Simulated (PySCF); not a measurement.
# CH4ClFOSi2 (SMILES F[Si]1(Cl)CO[SiH2]1): HF/3-21G

Aim: the energy change on altering one bond length of CH4ClFOSi2 at HF/3-21G, from 2 runs. 

The calculation is run with PySCF 2.14.0.

9 further runs of the same task are left out: 4 that didn't finish, 5 set aside as unsound or not needed.

### 1 The structure to begin with

The species is CH4ClFOSi2 (10 atoms), meant as a singlet with charge 0. As SMILES, `F[Si]1(Cl)CO[SiH2]1`. Geometry: relaxed at PBE0-D4/def2-TZVP.

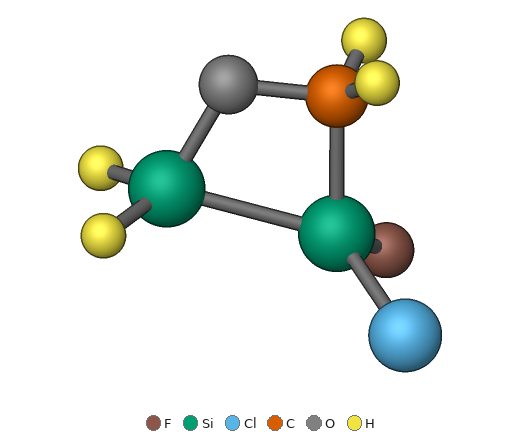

The structure, seen from a chosen angle (fluorine brown, silicon teal, chlorine blue, carbon orange, oxygen grey, hydrogen yellow).

### 2 A single-point energy at HF/3-21G

The input, run.py:

```python
from pyscf import gto

molecule = gto.M(
    atom='''
F     -0.912738    -3.411523     3.097828
Si     0.661404    -1.722863     1.164449
Cl     4.102595    -3.430231     0.760237
C     -1.016484    -0.975477    -1.929788
O     -0.921053     1.748564    -1.774831
Si     0.296309     2.646939     1.005901
H     -2.982177    -1.614582    -2.005566
H     -0.049889    -1.610047    -3.640935
H     -1.570740     3.979385     2.630121
H      2.549807     4.292891     0.697498
''',
    verbose=3,
    basis='3-21g',
    max_memory=1860,
    unit='bohr',
)

calc0 = molecule.RHF()
calc0.conv_tol = 1e-10
calc0.kernel()
if not calc0.converged:
    calc0 = calc0.newton().run(calc0.mo_coeff, calc0.mo_occ)

etot = calc0.e_tot
print('Final energy', etot)
```

On the command line:

```sh
$ OMP_NUM_THREADS=1 python run.py
```

What it wrote:

```text
converged SCF energy = -1245.519729374
Final energy -1245.5197293739977
```

It took 1.1 s on 1 thread of Arm Neoverse V2, shared host; peak memory 0.14 GiB.

### 3 The distorted shape, same level

The input, run.py:

```python
from pyscf import gto

mol = gto.M(
    atom='''
F     -2.801676    -5.437880     5.417845
Si     0.661404    -1.722863     1.164449
Cl     4.102595    -3.430231     0.760237
C     -1.016484    -0.975477    -1.929788
O     -0.921053     1.748564    -1.774831
Si     0.296309     2.646939     1.005901
H     -2.982177    -1.614582    -2.005566
H     -0.049889    -1.610047    -3.640935
H     -1.570740     3.979385     2.630121
H      2.549807     4.292891     0.697498
''',
    basis='3-21g',
    max_memory=1860,
    spin=0,
    unit='bohr',
    verbose=3,
)

hf = mol.RHF()
hf.conv_tol = 1e-10
hf.kernel()
if not hf.converged:
    hf = hf.newton().run(hf.mo_coeff, hf.mo_occ)

e_tot = hf.e_tot
print('E = %.10f Eh' % e_tot)
```

On the command line:

```sh
$ OMP_NUM_THREADS=1 python run.py
```

What it wrote:

```text
converged SCF energy = -1245.22598051791
E = -1245.2259805179 Eh
```

Run time: 1.2 s. Hardware: 1 thread of Arm Neoverse V2, shared host; peak memory 0.15 GiB.

### 4 What came out

Level: HF/3-21G.

```
                                                          quantity           value
                                         first shape: total energy  -1245.51973 Eh
                                        first shape: dipole moment          1.26 D
                                          first shape: HOMO energy       -11.08 eV
                                          first shape: LUMO energy         2.63 eV
                                        first shape: HOMO–LUMO gap        13.71 eV
                                     distorted shape: total energy  -1245.22598 Eh
                                    distorted shape: dipole moment          7.29 D
                                      distorted shape: HOMO energy        -8.48 eV
                                      distorted shape: LUMO energy        -2.26 eV
                                    distorted shape: HOMO–LUMO gap         6.23 eV
energy change with the F1–Si2 bond stretched from 1.593 to 3.506 Å        7.993 eV
```

In words: One bond (distorted shape) is far stretched, which a spin-restricted single reference describes badly; a broken-symmetry solution may lie lower. With the F1–Si2 bond stretched from 1.593 to 3.506 Å the energy rises by 7.99 eV (184 kcal/mol). The first shape isn't relaxed at this level, so the change isn't measured from a minimum. A restricted reference can't describe the breaking bond well at this length. Mulliken charges (distorted shape) run from -0.77 on O5 to +1.09 on Si6; they depend strongly on the basis.
